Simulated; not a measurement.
Geometry relaxation, with input and output: CH₇BGe

The run: geometry relaxation of CH₇BGe. Method and program: wB97X-V/def2-SVP, RKS.

The geometry comes from this level: PBE0-D4/def2-TZVP. Figures and captions count atoms from 1; the log counts them from 0 in places.

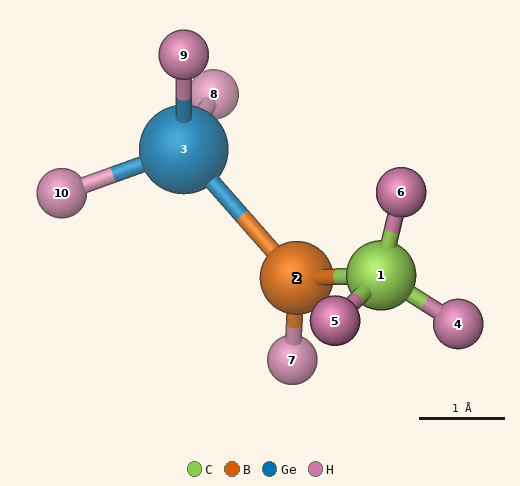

The starting structure (ball-and-stick view, seen at a tilt; atoms are numbered from 1 in the order of the input). Sticks mark near contacts.

**Input file**
```yaml
crystal:
  periodic: [false, false, false]
  atoms:
    - {symbol: C, position_ang: [-1.211300, 0.848000, -0.579700]}
    - {symbol: B, position_ang: [-0.013900, -0.123000, -0.719700]}
    - {symbol: Ge, position_ang: [1.111300, -0.784600, 0.881600]}
    - {symbol: H, position_ang: [-1.972600, 0.748500, -1.357000]}
    - {symbol: H, position_ang: [-0.747300, 1.837300, -0.749600]}
    - {symbol: H, position_ang: [-1.677100, 0.898700, 0.405800]}
    - {symbol: H, position_ang: [0.326000, -0.481700, -1.813000]}
    - {symbol: H, position_ang: [0.918400, -2.307400, 1.048300]}
    - {symbol: H, position_ang: [0.729200, -0.128900, 2.224000]}
    - {symbol: H, position_ang: [2.620500, -0.558300, 0.662100]}
basis:
  gaussian:
    orbitals: def2-SVP
magnetization:
  spin_polarized: false
hamiltonian:
  xc: {name: wB97X-V}
relax: {}
```

Run as:
```bash
dft run input.yaml --threads 1 --pin off --max-ram 3480MiB --events-out events.jsonl --progress --plain --runs-dir runs
```

**Log**
```
The last accepted step is kept in runs//last_step.txt (removed where the run ends without a failure and the disk answers)
Functional definition: wB97X-V
  name "wB97X-V"
  parameter omega = 0.3/bohr
  parameter cx = 0.167
  parameter cx1 = 0.603
  parameter cx2 = 1.194
  parameter css0 = 0.556
  parameter css1 = -0.257
  parameter cos0 = 1.219
  parameter cos1 = -1.850
  parameter b = 6.0
  parameter c = 0.01
  exchange = spin_sum(e_x_unif_sr(omega)*poly(b97_u_x, 1 - cx, cx1, cx2)) + cx*exact_x_sr(omega) + exact_x_lr(omega)
  correlation = spin_sum(e_c_pw_same_spin*poly(b97_u_same, css0, css1))
      + integral(e_c_pw_opposite_spin*poly(b97_u_opposite, cos0, cos1)) + vv10(b, c)
1053 factors; integrals over basis functions are off by at most 3.9e-4 eV
321 factors; integrals over basis functions are off by at most 5.0e-7 eV
mean field evaluation 1: about -58328.9426 eV, gradient 3.0e1 eV
mean field evaluation 2: about -58330.0463 eV, gradient 2.1e1 eV
mean field evaluation 4: about -58330.8947 eV, gradient 1.2e0 eV
mean field evaluation 8: about -58330.9100 eV, gradient 6.2e-3 eV
mean field -58330.91004416 eV, -2143.6214060119 hartree, gradient 6.4e-5 eV, S^2 0.000000; 0 other end points of the search recorded, 0 dependent functions left out
the calculation of the forces begins
reference -58330.91004236 eV, -2143.6214059459 hartree; 25, 25 occupied and 70, 70 virtual orbitals, 1053 factors
relax step   1: F+E_penalty+E_count = -58330.91004416 eV  Δ(F+E_penalty+E_count) = +0.000e0 eV  max|allowed force component| = 3.172e-1 eV/Å  Δτ_max = 0.0000 Å  (25 SCF iters, accepted)
these checks for a lower state are left out or cut short: starts, cluster_reference, orbital_swaps, neighbouring_geometries, increment
1053 factors; integrals over basis functions are off by at most 4.0e-4 eV
321 factors; integrals over basis functions are off by at most 5.0e-7 eV
mean field evaluation 16: about -58330.9046 eV, gradient 7.4e-1 eV
mean field -58330.91924675 eV, -2143.6217442008 hartree, gradient 6.1e-5 eV, S^2 0.000000; 0 other end points of the search recorded, 0 dependent functions left out
the calculation of the forces begins
reference -58330.91924495 eV, -2143.6217441347 hartree; 25, 25 occupied and 70, 70 virtual orbitals, 1053 factors
relax step   2: F+E_penalty+E_count = -58330.91924675 eV  Δ(F+E_penalty+E_count) = -9.203e-3 eV  max|allowed force component| = 8.863e-2 eV/Å  Δτ_max = 0.0115 Å  (30 SCF iters, accepted)
these checks for a lower state are left out or cut short: starts, cluster_reference, orbital_swaps, neighbouring_geometries, increment
1053 factors; integrals over basis functions are off by at most 4.1e-4 eV
321 factors; integrals over basis functions are off by at most 5.0e-7 eV
mean field -58330.91997085 eV, -2143.6217708112 hartree, gradient 1.0e-5 eV, S^2 0.000000; 0 other end points of the search recorded, 0 dependent functions left out
the calculation of the forces begins
reference -58330.91996905 eV, -2143.6217707451 hartree; 25, 25 occupied and 70, 70 virtual orbitals, 1053 factors
relax step   3: F+E_penalty+E_count = -58330.91997085 eV  Δ(F+E_penalty+E_count) = -7.241e-4 eV  max|allowed force component| = 3.456e-2 eV/Å  Δτ_max = 0.0085 Å  (27 SCF iters, accepted)
these checks for a lower state are left out or cut short: starts, cluster_reference, orbital_swaps, neighbouring_geometries, increment
1053 factors; integrals over basis functions are off by at most 4.1e-4 eV
321 factors; integrals over basis functions are off by at most 5.1e-7 eV
mean field evaluation 32: about -58330.9201 eV, gradient 2.2e-5 eV
mean field -58330.92008755 eV, -2143.6217750996 hartree, gradient 2.2e-5 eV, S^2 0.000000; 0 other end points of the search recorded, 0 dependent functions left out
the calculation of the forces begins
reference -58330.92008575 eV, -2143.6217750335 hartree; 25, 25 occupied and 70, 70 virtual orbitals, 1053 factors
relax step   4: F+E_penalty+E_count = -58330.92008755 eV  Δ(F+E_penalty+E_count) = -1.167e-4 eV  max|allowed force component| = 1.646e-2 eV/Å  Δτ_max = 0.0062 Å  (24 SCF iters, accepted)
these checks for a lower state are left out or cut short: starts, cluster_reference, orbital_swaps, neighbouring_geometries, increment
1053 factors; integrals over basis functions are off by at most 4.1e-4 eV
321 factors; integrals over basis functions are off by at most 5.1e-7 eV
mean field -58330.92006382 eV, -2143.6217742275 hartree, gradient 1.8e-5 eV, S^2 0.000000; 0 other end points of the search recorded, 0 dependent functions left out
the calculation of the forces begins
reference -58330.92006202 eV, -2143.6217741614 hartree; 25, 25 occupied and 70, 70 virtual orbitals, 1053 factors
relax step   5: F+E_penalty+E_count = -58330.92006382 eV  Δ(F+E_penalty+E_count) = +2.373e-5 eV  max|allowed force component| = 1.926e-2 eV/Å  Δτ_max = 0.0068 Å  (25 SCF iters, rejected (line search))
these checks for a lower state are left out or cut short: starts, cluster_reference, orbital_swaps, neighbouring_geometries, increment
1053 factors; integrals over basis functions are off by at most 4.1e-4 eV
321 factors; integrals over basis functions are off by at most 5.0e-7 eV
mean field -58330.92012571 eV, -2143.6217765022 hartree, gradient 4.9e-5 eV, S^2 0.000000; 0 other end points of the search recorded, 0 dependent functions left out
the calculation of the forces begins
reference -58330.92012391 eV, -2143.6217764361 hartree; 25, 25 occupied and 70, 70 virtual orbitals, 1053 factors
relax step   6: F+E_penalty+E_count = -58330.92012571 eV  Δ(F+E_penalty+E_count) = -3.817e-5 eV  max|allowed force component| = 1.916e-3 eV/Å  Δτ_max = 0.0023 Å  (22 SCF iters, accepted)
```

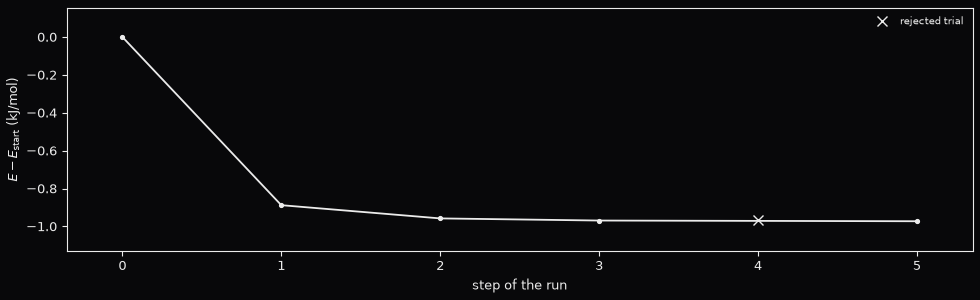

Progress of the relaxation, step by step (the first geometry is step 0 here and step 1 in the log).

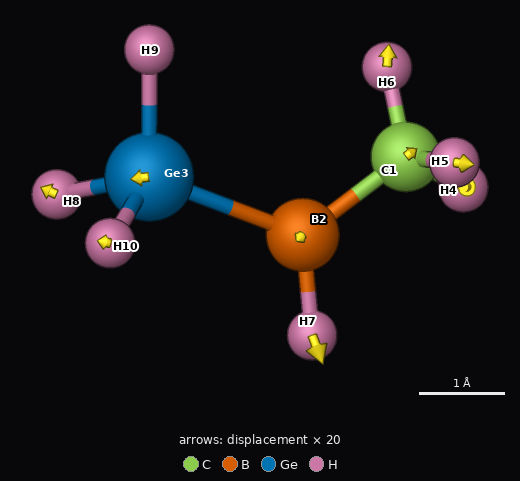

The starting structure with the displacements as yellow arrows, magnified 20 times (ball-and-stick view, seen at a tilt). The two geometries are laid on each other by the best rigid fit. The atom that moves furthest after the best rigid fit is H7 (0.019 Å). Largest moves by element: H 0.019 Å, Ge 0.012 Å, C 0.009 Å, B 0.007 Å. Distances before and after: C1–B2 1.548 → 1.563 Å, B2–H7 1.200 → 1.214 Å, C1–H4 1.093 → 1.102 Å, C1–H5 1.106 → 1.113 Å. After 5 geometry steps the energy has fallen by 0.97 kJ/mol. Largest force component: 0.32 eV/Å at the start, 0.0019 eV/Å at the end. The line search rejected the trial step at point 4 (counted from 0) and went back. (Atoms are counted from 1 in the order of the input.)

```
1053 factors; integrals over basis functions are off by at most 4.1e-4 eV
321 factors; integrals over basis functions are off by at most 5.0e-7 eV
mean field -58330.92012571 eV, -2143.6217765022 hartree, gradient 4.9e-5 eV, S^2 0.000000; 1 other end points of the search recorded, 0 dependent functions left out
the calculation of the forces begins
reference -58330.92012391 eV, -2143.6217764361 hartree; 25, 25 occupied and 70, 70 virtual orbitals, 1053 factors
Total energy: -58330.92012391 eV, -2143.6217764361 hartree
Atom 0 at    -1.217182     0.854298    -0.578687 Å, force     0.001916    -0.001893     0.001583 eV/Å
Atom 1 at    -0.007675    -0.125202    -0.720597 Å, force     0.001179    -0.000436    -0.001553 eV/Å
Atom 2 at     1.117633    -0.793321     0.885964 Å, force    -0.001263     0.001176     0.000261 eV/Å
Atom 3 at    -1.985373     0.744212    -1.361076 Å, force    -0.001273     0.000309     0.000111 eV/Å
Atom 4 at    -0.748860     1.848654    -0.755878 Å, force    -0.000029     0.000177    -0.000836 eV/Å
Atom 5 at    -1.683732     0.903742     0.417306 Å, force    -0.000500     0.000296    -0.000033 eV/Å
Atom 6 at     0.333154    -0.479803    -1.830580 Å, force    -0.000014     0.001307     0.000033 eV/Å
Atom 7 at     0.920610    -2.313977     1.056891 Å, force     0.000510     0.000698     0.000668 eV/Å
Atom 8 at     0.729021    -0.127844     2.221609 Å, force    -0.000755    -0.000356     0.000707 eV/Å
Atom 9 at     2.625606    -0.562158     0.667847 Å, force     0.000228    -0.001278    -0.000941 eV/Å
Dipole moment:    -0.179289     0.166184    -0.126877 e Å
```

**Trajectory as extended XYZ (Å, eV, eV/Å), 6 frames, from step=1 to step=6**
```
10
Properties=species:S:1:pos:R:3:forces:R:3 step=1 energy=-58330.91004
C    -1.2113    0.8480   -0.5797   -0.0731   0.0629  -0.0017
B    -0.0139   -0.1230   -0.7197    0.1724  -0.1030   0.2218
Ge    1.1113   -0.7846    0.8816    0.0660  -0.0656   0.0692
H    -1.9726    0.7485   -1.3570   -0.2277  -0.0459  -0.2405
H    -0.7473    1.8373   -0.7496    0.1328   0.2156  -0.0428
H    -1.6771    0.8987    0.4058   -0.1427   0.0044   0.3161
H     0.3260   -0.4817   -1.8130    0.0900  -0.0966  -0.3172
H     0.9184   -2.3074    1.0483   -0.0039   0.0108   0.0011
H     0.7292   -0.1289    2.2240   -0.0053   0.0088  -0.0049
H     2.6205   -0.5583    0.6621   -0.0085   0.0085  -0.0011
10
Properties=species:S:1:pos:R:3:forces:R:3 step=2 energy=-58330.91925
C    -1.2168    0.8521   -0.5797   -0.0402   0.0478   0.0047
B    -0.0103   -0.1229   -0.7192    0.0656  -0.0765   0.0636
Ge    1.1168   -0.7912    0.8852    0.0077  -0.0036   0.0153
H    -1.9819    0.7480   -1.3627   -0.0523  -0.0161  -0.0557
H    -0.7469    1.8443   -0.7530    0.0328   0.0591  -0.0123
H    -1.6848    0.9034    0.4128   -0.0337  -0.0034   0.0755
H     0.3307   -0.4832   -1.8231    0.0227  -0.0143  -0.0886
H     0.9207   -2.3128    1.0536    0.0016   0.0090  -0.0019
H     0.7310   -0.1297    2.2238   -0.0007   0.0005  -0.0007
H     2.6246   -0.5592    0.6650   -0.0036  -0.0024   0.0001
10
Properties=species:S:1:pos:R:3:forces:R:3 step=3 energy=-58330.91997
C    -1.2179    0.8531   -0.5791   -0.0147   0.0048   0.0006
B    -0.0114   -0.1295   -0.7205    0.0346   0.0325   0.0003
Ge    1.1172   -0.7913    0.8869   -0.0063  -0.0163  -0.0079
H    -1.9854    0.7485   -1.3630    0.0009   0.0010   0.0038
H    -0.7439    1.8457   -0.7536   -0.0025  -0.0105  -0.0002
H    -1.6858    0.9038    0.4164    0.0008  -0.0020  -0.0054
H     0.3331   -0.4806   -1.8308   -0.0105  -0.0096   0.0094
H     0.9222   -2.3123    1.0553    0.0019  -0.0052   0.0077
H     0.7303   -0.1288    2.2247   -0.0026   0.0021  -0.0067
H     2.6248   -0.5600    0.6665   -0.0016   0.0032  -0.0016
10
Properties=species:S:1:pos:R:3:forces:R:3 step=4 energy=-58330.92009
C    -1.2180    0.8540   -0.5790    0.0113   0.0083   0.0015
B    -0.0075   -0.1247   -0.7203   -0.0165  -0.0163  -0.0066
Ge    1.1174   -0.7934    0.8864    0.0006   0.0030  -0.0026
H    -1.9859    0.7461   -1.3622    0.0070  -0.0012   0.0050
H    -0.7470    1.8478   -0.7552   -0.0083  -0.0044   0.0008
H    -1.6852    0.9042    0.4169    0.0042  -0.0016  -0.0071
H     0.3329   -0.4809   -1.8304    0.0003   0.0085   0.0081
H     0.9227   -2.3144    1.0579   -0.0021   0.0024  -0.0026
H     0.7288   -0.1289    2.2225    0.0009   0.0012   0.0004
H     2.6248   -0.5613    0.6661    0.0026   0.0001   0.0030
10
Properties=species:S:1:pos:R:3:forces:R:3 step=5 energy=-58330.92006 accepted=F
C    -1.2164    0.8557   -0.5783    0.0072  -0.0193   0.0071
B    -0.0062   -0.1229   -0.7208    0.0006  -0.0135   0.0002
Ge    1.1179   -0.7933    0.8860   -0.0027   0.0009  -0.0029
H    -1.9828    0.7406   -1.3612   -0.0176   0.0066  -0.0033
H    -0.7526    1.8514   -0.7561    0.0059   0.0121  -0.0030
H    -1.6832    0.9028    0.4177   -0.0013   0.0029  -0.0040
H     0.3319   -0.4794   -1.8314    0.0045   0.0065   0.0060
H     0.9197   -2.3136    1.0580   -0.0022   0.0001  -0.0022
H     0.7287   -0.1277    2.2214    0.0025   0.0017   0.0005
H     2.6261   -0.5650    0.6675    0.0031   0.0019   0.0018
10
Properties=species:S:1:pos:R:3:forces:R:3 step=6 energy=-58330.92013
C    -1.2172    0.8543   -0.5787    0.0019  -0.0019   0.0016
B    -0.0077   -0.1252   -0.7206    0.0012  -0.0004  -0.0016
Ge    1.1176   -0.7933    0.8860   -0.0013   0.0012   0.0003
H    -1.9854    0.7442   -1.3611   -0.0013   0.0003   0.0001
H    -0.7489    1.8487   -0.7559    0.0000   0.0002  -0.0008
H    -1.6837    0.9037    0.4173   -0.0005   0.0003   0.0000
H     0.3332   -0.4798   -1.8306    0.0000   0.0013   0.0000
H     0.9206   -2.3140    1.0569    0.0005   0.0007   0.0007
H     0.7290   -0.1278    2.2216   -0.0008  -0.0004   0.0007
H     2.6256   -0.5622    0.6678    0.0002  -0.0013  -0.0009
```

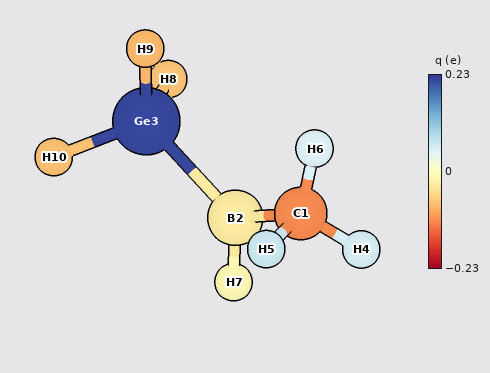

Mulliken charges, as the colour of each atom (ball-and-stick view, seen at a tilt; atoms are numbered from 1 in the order of the input). By element: C −0.12, B −0.03, Ge +0.22 and H −0.08 to +0.06 e.

**Key numbers**

- outcome: converged
- total energy: −2143.621776 hartree
- basis functions: 95
- largest force: 0.003 eV/Å
- SCF solution under orbital rotations: stable
- dipole moment: 1.32 D
- hardware: 1 thread of Arm Neoverse V1, 24 GiB of memory available, shared host
- wall time: 80 s
- peak memory: 0.28 GiB
